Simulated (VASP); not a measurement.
# Geometry relaxation of Zr3MoC (part 1 of 2)

- system: Zr3MoC (Pm-3m, 5 atoms in the cell)
- method: Kohn-Sham DFT of a periodic cell, LDA, VASP PAW LDA potentials, recommended, no spin polarisation (VASP 6.6.1)

The structure was built on a prototype by a generator; it need not be a known phase.

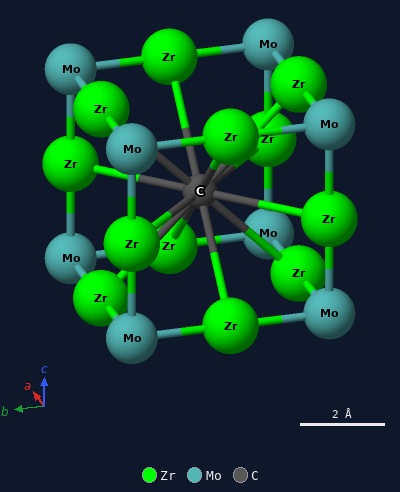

*The structure as given in the input (ball-and-stick view of the cell of the calculation, seen at an oblique angle).*

## INCAR
```
ALGO     = Fast           # electronic algorithm
EDIFF    = 1E-6           # SCF threshold, eV
EDIFFG   = -0.01          # ionic threshold
ENCUT    = 600            # plane-wave cutoff, eV
GGA      = CA             # functional
IBRION   = 2              # ionic algorithm
ISIF     = 6              # what is computed and relaxed
ISMEAR   = -1             # smearing method
LASPH    = T              # aspherical terms in the spheres
LCHARG   = F              # write CHGCAR
LREAL    = F              # projectors in reciprocal space
LWAVE    = F              # write WAVECAR
NBANDS   = 31             # bands
NELM     = 80             # most SCF steps
NSW      = 60             # ionic steps
PREC     = Accurate       # precision mode
SIGMA    = 0.05           # smearing width, eV
```

## KPOINTS
```
k-points
0
Gamma
  5 5 5
```

## POSCAR
```
Zr3MoC
1.0
    4.9425100000      0.0000000000      0.0000000000
    0.0000000000      4.9425100000      0.0000000000
    0.0000000000      0.0000000000      4.9425100000
Zr Mo C
3 1 1
Direct
    0.5000000000      0.0000000000      0.0000000000
    0.0000000000      0.5000000000      0.0000000000
    0.0000000000      0.0000000000      0.5000000000
    0.0000000000      0.0000000000      0.0000000000
    0.5000000000      0.5000000000      0.5000000000
```

Run on 1 thread of Intel Xeon (Granite Rapids), 128 GiB of memory available, shared host.

Command:
```bash
cat potpaw_LDA.64/Zr_sv/POTCAR potpaw_LDA.64/Mo_sv/POTCAR potpaw_LDA.64/C/POTCAR > POTCAR
mpirun -np 1 vasp_std > vasp.out
```

## OSZICAR
```
N       E                     dE             d eps       ncg     rms          rms(c)
DAV:   1     0.629163594268E+03    0.62916E+03   -0.30637E+04   620   0.187E+03
DAV:   2     0.755219385159E+01   -0.62161E+03   -0.61478E+03   707   0.527E+02
DAV:   3    -0.424311800990E+02   -0.49983E+02   -0.49620E+02  1016   0.113E+02
DAV:   4    -0.456722738839E+02   -0.32411E+01   -0.32155E+01   930   0.247E+01
DAV:   5    -0.458013677347E+02   -0.12909E+00   -0.12868E+00   913   0.408E+00    0.255E+01
RMM:   6    -0.424066455561E+02    0.33947E+01   -0.52575E+01   753   0.262E+01    0.288E+01
RMM:   7    -0.402990699035E+02    0.21076E+01   -0.67045E+00   704   0.135E+01    0.106E+01
RMM:   8    -0.402081960872E+02    0.90874E-01   -0.23931E+00   739   0.666E+00    0.232E+00
RMM:   9    -0.401684034395E+02    0.39793E-01   -0.90127E-01   825   0.304E+00    0.133E+00
RMM:  10    -0.402029966425E+02   -0.34593E-01   -0.51242E-01   819   0.184E+00    0.678E-01
RMM:  11    -0.402043356405E+02   -0.13390E-02   -0.12419E-01   791   0.128E+00    0.454E-01
RMM:  12    -0.402110546880E+02   -0.67190E-02   -0.84538E-02   836   0.732E-01    0.124E-01
RMM:  13    -0.402140189959E+02   -0.29643E-02   -0.34967E-02   920   0.399E-01    0.707E-02
RMM:  14    -0.402162994699E+02   -0.22805E-02   -0.23758E-02   974   0.235E-01    0.514E-02
RMM:  15    -0.402170045863E+02   -0.70512E-03   -0.81922E-03   953   0.160E-01    0.349E-02
RMM:  16    -0.402177758951E+02   -0.77131E-03   -0.75363E-03   978   0.112E-01    0.340E-02
RMM:  17    -0.402180226266E+02   -0.24673E-03   -0.30465E-03   944   0.764E-02    0.143E-02
RMM:  18    -0.402182601180E+02   -0.23749E-03   -0.24312E-03   890   0.515E-02    0.204E-02
RMM:  19    -0.402183694382E+02   -0.10932E-03   -0.10560E-03   862   0.377E-02    0.298E-02
RMM:  20    -0.402184601412E+02   -0.90703E-04   -0.97861E-04   792   0.291E-02    0.310E-02
RMM:  21    -0.402184696170E+02   -0.94758E-05   -0.36719E-04   856   0.301E-02    0.186E-02
RMM:  22    -0.402185028072E+02   -0.33190E-04   -0.46714E-04   899   0.335E-02    0.135E-02
RMM:  23    -0.402185190946E+02   -0.16287E-04   -0.14278E-04   760   0.196E-02    0.166E-02
RMM:  24    -0.402185371215E+02   -0.18027E-04   -0.14518E-04   696   0.144E-02    0.206E-02
RMM:  25    -0.402185433926E+02   -0.62711E-05   -0.52111E-05   571   0.126E-02    0.212E-02
RMM:  26    -0.402185369657E+02    0.64269E-05   -0.99362E-05   778   0.215E-02    0.544E-03
RMM:  27    -0.402185404782E+02   -0.35126E-05   -0.32069E-05   520   0.940E-03    0.432E-03
RMM:  28    -0.402185439776E+02   -0.34994E-05   -0.33918E-05   399   0.602E-03    0.383E-03
RMM:  29    -0.402185451713E+02   -0.11937E-05   -0.10915E-05   394   0.515E-03    0.360E-03
RMM:  30    -0.402185461838E+02   -0.10125E-05   -0.13924E-05   386   0.505E-03    0.154E-03
RMM:  31    -0.402185467713E+02   -0.58749E-06   -0.61907E-06   301   0.415E-03
   1 F= -.40218547E+02 E0= -.40187238E+02  d E =-.402185E+02
       N       E                     dE             d eps       ncg     rms          rms(c)
DAV:   1    -0.462684930503E+02   -0.60499E+01   -0.15464E+02   680   0.102E+02    0.337E+01
RMM:   2    -0.411916795551E+02    0.50768E+01   -0.28924E+01   674   0.329E+01    0.975E+00
RMM:   3    -0.402815965083E+02    0.91008E+00   -0.33615E+00   711   0.114E+01    0.326E+00
RMM:   4    -0.402610679538E+02    0.20529E-01   -0.29780E+00   768   0.852E+00    0.429E+00
RMM:   5    -0.402000694998E+02    0.60998E-01   -0.52953E-01   771   0.442E+00    0.258E+00
RMM:   6    -0.402375193768E+02   -0.37450E-01   -0.20616E-01   921   0.188E+00    0.128E+00
RMM:   7    -0.402498182234E+02   -0.12299E-01   -0.65573E-02   946   0.115E+00    0.596E-01
RMM:   8    -0.402546568332E+02   -0.48386E-02   -0.27224E-02   992   0.675E-01    0.379E-01
RMM:   9    -0.402558936152E+02   -0.12368E-02   -0.15497E-02   970   0.590E-01    0.150E-01
RMM:  10    -0.402563923731E+02   -0.49876E-03   -0.53687E-03   985   0.367E-01    0.476E-02
RMM:  11    -0.402567339008E+02   -0.34153E-03   -0.29385E-03  1001   0.258E-01    0.467E-02
RMM:  12    -0.402568715808E+02   -0.13768E-03   -0.16438E-03  1007   0.203E-01    0.264E-02
RMM:  13    -0.402570118513E+02   -0.14027E-03   -0.11063E-03   996   0.152E-01    0.168E-02
RMM:  14    -0.402571038579E+02   -0.92007E-04   -0.67474E-04   894   0.121E-01    0.169E-02
RMM:  15    -0.402571718887E+02   -0.68031E-04   -0.49149E-04   850   0.999E-02    0.547E-03
RMM:  16    -0.402572243845E+02   -0.52496E-04   -0.36878E-04   814   0.837E-02    0.312E-03
RMM:  17    -0.402572648413E+02   -0.40457E-04   -0.27946E-04   739   0.709E-02    0.114E-03
RMM:  18    -0.402572967657E+02   -0.31924E-04   -0.21929E-04   715   0.610E-02    0.152E-03
RMM:  19    -0.402573221869E+02   -0.25421E-04   -0.17327E-04   660   0.533E-02    0.486E-03
RMM:  20    -0.402573425655E+02   -0.20379E-04   -0.13964E-04   603   0.467E-02    0.332E-03
RMM:  21    -0.402573589871E+02   -0.16422E-04   -0.11228E-04   544   0.413E-02    0.354E-03
RMM:  22    -0.402573722863E+02   -0.13299E-04   -0.90774E-05   462   0.366E-02    0.402E-03
RMM:  23    -0.402573831054E+02   -0.10819E-04   -0.74512E-05   527   0.331E-02    0.347E-03
RMM:  24    -0.402573919402E+02   -0.88347E-05   -0.60838E-05   399   0.292E-02    0.418E-03
RMM:  25    -0.402573991010E+02   -0.71608E-05   -0.49215E-05   342   0.262E-02    0.475E-03
RMM:  26    -0.402574049772E+02   -0.58762E-05   -0.40862E-05   362   0.237E-02    0.485E-03
RMM:  27    -0.402574097155E+02   -0.47383E-05   -0.32520E-05   299   0.213E-02    0.512E-03
RMM:  28    -0.402574136422E+02   -0.39267E-05   -0.27273E-05   317   0.196E-02    0.528E-03
RMM:  29    -0.402574168599E+02   -0.32177E-05   -0.22339E-05   301   0.178E-02    0.549E-03
RMM:  30    -0.402574194960E+02   -0.26362E-05   -0.18324E-05   281   0.163E-02    0.578E-03
RMM:  31    -0.402574216737E+02   -0.21776E-05   -0.15306E-05   271   0.150E-02    0.595E-03
RMM:  32    -0.402574234321E+02   -0.17585E-05   -0.12347E-05   270   0.138E-02    0.615E-03
RMM:  33    -0.402574248987E+02   -0.14665E-05   -0.10528E-05   268   0.129E-02    0.636E-03
RMM:  34    -0.402574260959E+02   -0.11972E-05   -0.84726E-06   249   0.118E-02    0.649E-03
RMM:  35    -0.402574270686E+02   -0.97273E-06   -0.70680E-06   264   0.111E-02
   2 F= -.40257427E+02 E0= -.40228549E+02  d E =-.388803E-01
       N       E                     dE             d eps       ncg     rms          rms(c)
DAV:   1    -0.412805584045E+02   -0.10231E+01   -0.28157E+01   655   0.448E+01    0.119E+01
RMM:   2    -0.404554015017E+02    0.82516E+00   -0.45434E+00   698   0.141E+01    0.351E+00
RMM:   3    -0.403146371075E+02    0.14076E+00   -0.63732E-01   704   0.548E+00    0.175E+00
RMM:   4    -0.402946223943E+02    0.20015E-01   -0.46599E-01   761   0.379E+00    0.152E+00
RMM:   5    -0.403059347264E+02   -0.11312E-01   -0.98314E-02   895   0.139E+00    0.537E-01
RMM:   6    -0.403086409510E+02   -0.27062E-02   -0.23585E-02   947   0.706E-01    0.129E-01
RMM:   7    -0.403096086931E+02   -0.96774E-03   -0.90989E-03   990   0.413E-01    0.717E-02
RMM:   8    -0.403099342997E+02   -0.32561E-03   -0.31831E-03  1016   0.228E-01    0.424E-02
RMM:   9    -0.403101281731E+02   -0.19387E-03   -0.13743E-03  1005   0.164E-01    0.497E-02
RMM:  10    -0.403102106028E+02   -0.82430E-04   -0.76476E-04   975   0.117E-01    0.360E-02
RMM:  11    -0.403102572805E+02   -0.46678E-04   -0.43341E-04   938   0.890E-02    0.184E-02
RMM:  12    -0.403102907215E+02   -0.33441E-04   -0.26256E-04   848   0.697E-02    0.141E-02
RMM:  13    -0.403103133449E+02   -0.22623E-04   -0.17530E-04   825   0.593E-02    0.814E-03
RMM:  14    -0.403103301752E+02   -0.16830E-04   -0.12576E-04   767   0.497E-02    0.373E-03
RMM:  15    -0.403103433822E+02   -0.13207E-04   -0.99230E-05   762   0.418E-02    0.377E-03
RMM:  16    -0.403103534136E+02   -0.10031E-04   -0.71382E-05   583   0.352E-02    0.358E-03
RMM:  17    -0.403103614205E+02   -0.80069E-05   -0.56966E-05   542   0.307E-02    0.356E-03
RMM:  18    -0.403103677216E+02   -0.63011E-05   -0.44712E-05   489   0.270E-02    0.383E-03
RMM:  19    -0.403103728187E+02   -0.50971E-05   -0.36410E-05   471   0.240E-02    0.315E-03
RMM:  20    -0.403103768858E+02   -0.40671E-05   -0.29174E-05   453   0.215E-02    0.255E-03
RMM:  21    -0.403103802254E+02   -0.33396E-05   -0.23816E-05   398   0.189E-02    0.300E-03
RMM:  22    -0.403103829159E+02   -0.26905E-05   -0.19090E-05   338   0.169E-02    0.315E-03
RMM:  23    -0.403103850883E+02   -0.21724E-05   -0.15574E-05   301   0.154E-02    0.347E-03
RMM:  24    -0.403103868860E+02   -0.17976E-05   -0.12975E-05   284   0.139E-02    0.358E-03
RMM:  25    -0.403103883234E+02   -0.14374E-05   -0.10266E-05   269   0.127E-02    0.378E-03
RMM:  26    -0.403103895491E+02   -0.12257E-05   -0.90614E-06   267   0.119E-02    0.388E-03
RMM:  27    -0.403103905398E+02   -0.99069E-06   -0.72668E-06   266   0.109E-02
   3 F= -.40310391E+02 E0= -.40280108E+02  d E =-.918438E-01
```

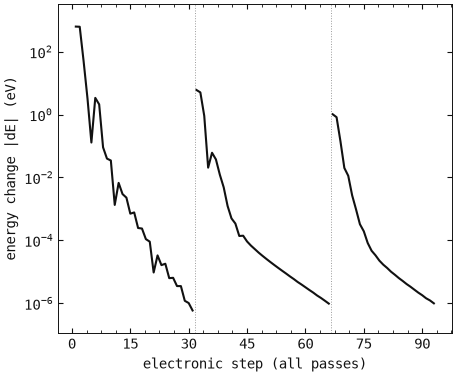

*Convergence of the self-consistent field: energy change |dE| against the electronic step. Each stretch between dotted lines is the SCF of one geometry step of a relaxation.*

The 3 ionic steps take 27 to 35 electronic steps each. The density is held fixed in the first few steps, and dE rises again when its update begins.

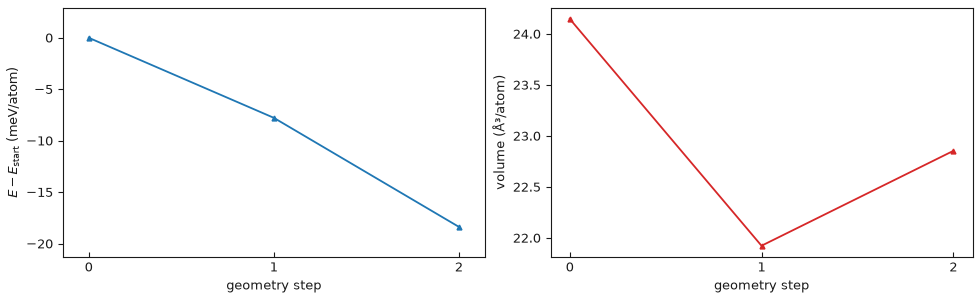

*Progress of the relaxation, step by step (steps are counted from 0).*

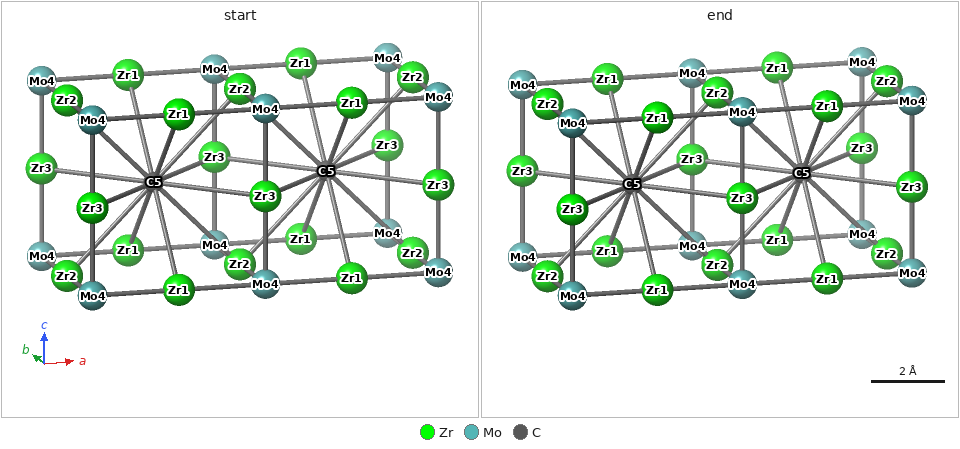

*Before (left) and after (right) the relaxation, at one scale (ball-and-stick view of the cell of the calculation, repeated 2 × 1 × 1, seen slightly off an axis).*

Over 2 geometry steps the energy falls by 18.4 meV per atom. All forces vanish by symmetry, so only the cell relaxes. The atoms keep their places relative to the cell (all moves are under 0.005 Å). The volume changes by −5.4 %, with a = b = c 4.943 → 4.853 Å (−1.8 %). Among the contacts that change: Zr1–C5 3.495 → 3.431 Å, Zr1–Mo4 2.471 → 2.426 Å. The space group stays Pm-3m (No. 221). (Atoms are counted from 1 in the order of the input.)

## Parts of OUTCAR
```
EDIFF = 1E-6
   EDIFFG = -0.01
   ENCUT = 600
   GGA = CA
   IBRION = 2
   ISIF = 6
   ISMEAR = -1
   LASPH = T
   LREAL = F
   NELM = 80
   NSW = 60
   PREC = Accurate

 ion  position               nearest neighbor table
   1  0.500  0.000  0.000-   4 2.47   4 2.47   2 3.49   3 3.49   2 3.49   2 3.49   3 3.49   3 3.49
                             3 3.49   2 3.49
   2  0.000  0.500  0.000-   4 2.47   4 2.47   1 3.49   3 3.49   1 3.49   3 3.49   3 3.49   3 3.49
                             1 3.49   1 3.49
   3  0.000  0.000  0.500-   4 2.47   4 2.47   1 3.49   1 3.49   2 3.49   2 3.49   2 3.49   2 3.49
                             1 3.49   1 3.49
   4  0.000  0.000  0.000-   1 2.47   2 2.47   3 2.47   3 2.47   2 2.47   1 2.47
   5  0.500  0.500  0.500-

  LATTYP: Found a simple cubic cell.
 ALAT       =     4.9425100000

  Lattice vectors:

 A1 = (   4.9425100000,   0.0000000000,   0.0000000000)
 A2 = (   0.0000000000,   4.9425100000,   0.0000000000)
 A3 = (   0.0000000000,   0.0000000000,   4.9425100000)

Analysis of symmetry for initial positions (statically):
=====================================================================
 Subroutine PRICEL returns:
 Original cell was already a primitive cell.

 Routine SETGRP: Setting up the symmetry group for a
 simple cubic supercell.

 Subroutine GETGRP returns: Found 48 space group operations
 (whereof 48 operations were pure point group operations)
 out of a pool of 48 trial point group operations.

The static configuration has the point symmetry O_h .

Analysis of symmetry for dynamics (positions and initial velocities):
=====================================================================
 Subroutine PRICEL returns:
 Original cell was already a primitive cell.

 Routine SETGRP: Setting up the symmetry group for a
 simple cubic supercell.

 Subroutine GETGRP returns: Found 48 space group operations
 (whereof 48 operations were pure point group operations)
 out of a pool of 48 trial point group operations.

The dynamic configuration has the point symmetry O_h .

 Subroutine INISYM returns: Found 48 space group operations
 (whereof 48 operations are pure point group operations),
 and found     1 'primitive' translations

----------------------------------------------------------------------------------------

                                     Primitive cell

  volume of cell :     120.7376

  direct lattice vectors                    reciprocal lattice vectors
     4.942510000  0.000000000  0.000000000     0.202326348  0.000000000  0.000000000
     0.000000000  4.942510000  0.000000000     0.000000000  0.202326348  0.000000000
     0.000000000  0.000000000  4.942510000     0.000000000  0.000000000  0.202326348

  length of vectors
     4.942510000  4.942510000  4.942510000     0.202326348  0.202326348  0.202326348

  position of ions in fractional coordinates (direct lattice)
     0.500000000  0.000000000  0.000000000
     0.000000000  0.500000000  0.000000000
     0.000000000  0.000000000  0.500000000
     0.000000000  0.000000000  0.000000000
     0.500000000  0.500000000  0.500000000

  ion indices of the primitive-cell ions
   primitive index   ion index
                 1           1
                 2           2
                 3           3
                 4           4
                 5           5

----------------------------------------------------------------------------------------

 KPOINTS: k-points

Automatic generation of k-mesh.
 Grid dimensions read from file:
 generate k-points for:    5    5    5

 Generating k-lattice:

  Cartesian coordinates                     Fractional coordinates (reciprocal lattice)
     0.040465270  0.000000000  0.000000000     0.200000000  0.000000000  0.000000000
     0.000000000  0.040465270  0.000000000     0.000000000  0.200000000  0.000000000
     0.000000000  0.000000000  0.040465270     0.000000000  0.000000000  0.200000000

  Length of vectors
     0.040465270  0.040465270  0.040465270

  Shift w.r.t. Gamma in fractional coordinates (k-lattice)
     0.000000000  0.000000000  0.000000000

 Subroutine IBZKPT returns following result:
 ===========================================

 Found     10 irreducible k-points:

 Following reciprocal coordinates:
            Coordinates               Weight
  0.000000  0.000000  0.000000      1.000000
  0.200000  0.000000  0.000000      6.000000
  0.400000  0.000000  0.000000      6.000000
  0.200000  0.200000  0.000000     12.000000
  0.400000  0.200000  0.000000     24.000000
  0.400000  0.400000  0.000000     12.000000
  0.200000  0.200000  0.200000      8.000000
  0.400000  0.200000  0.200000     24.000000
  0.400000  0.400000  0.200000     24.000000
  0.400000  0.400000  0.400000      8.000000
```

Time and hardware: the LDA cell relaxation behind this (5 atoms in its input) took 3 min on one MPI rank of Intel Xeon 6975P-C (Granite Rapids). The machine was shared with other jobs, which can slow a run.
